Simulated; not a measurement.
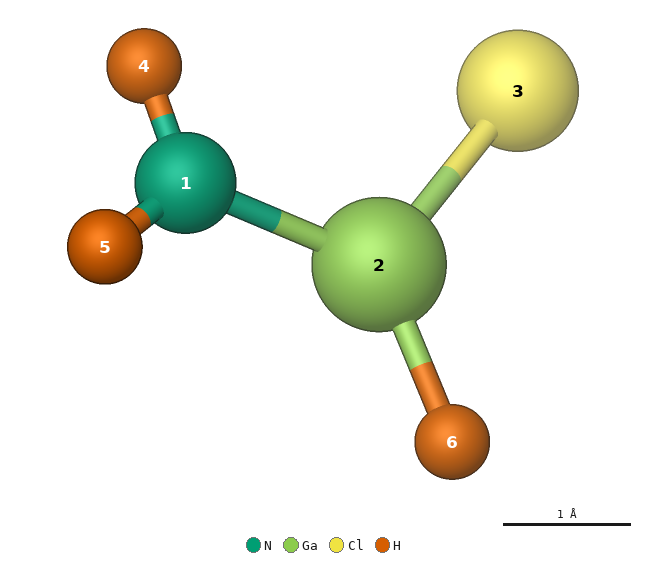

(Drawn from a calculation with the program.)

Orthographic view. Depth is shown by fading: the farther an atom, the more it takes the colour of the background. Geometry: relaxed with PBE0-D4/def2-TZVP with one coordinate held away from its value at the minimum.

List all interatomic distances (Å) as a matrix.

```tsv
atom	N1	Ga2	Cl3	H4	H5	H6
N1	0.00					
Ga2	1.77	0.00				
Cl3	3.29	2.15	0.00			
H4	1.01	2.47	3.38	0.00		
H5	1.01	2.48	4.25	1.67	0.00	
H6	2.96	1.55	3.21	3.85	3.28	0.00
```

The run behind this (6 atoms in its input) took 9 s of wall time on 2 threads (processor not recorded). The program was a development build.
